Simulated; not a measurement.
# Band gap in an electric field: 1T-SnCl₂ bilayer, AA

Runs of 1T-SnCl₂ bilayer, AA, by PBE; each point is a run of its own. Spin–orbit coupling is left out.

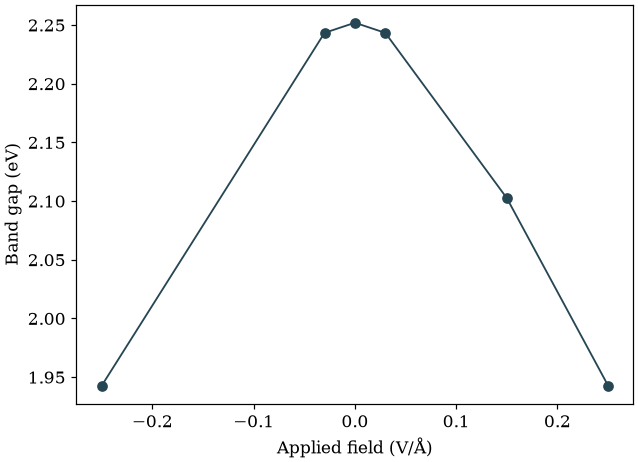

Without a field the gap is 2.25 eV; at -0.25 V/Å it is 1.94 eV.

| Applied field (V/Å) | Band gap (eV) |
| --- | --- |
| −0.25 | 1.94 |
| −0.03 | 2.24 |
| 0 | 2.25 |
| 0.03 | 2.24 |
| 0.15 | 2.10 |
| 0.25 | 1.94 |

Values given without a source come from calculations.

Wall times in the study that this comes from, which may hold more runs than are used here (PBE-D3(BJ), SnCl2, 6 atoms, k-mesh 18×18×1, cutoff 420 eV), all on 2 threads of Arm Neoverse V1, shared host:

| run | runs | wall time |
| --- | --- | --- |
| SCF, bands and DOS | 2 | 61 to 66 s each |
| SCF and bands | 4 | 48 to 51 s each |
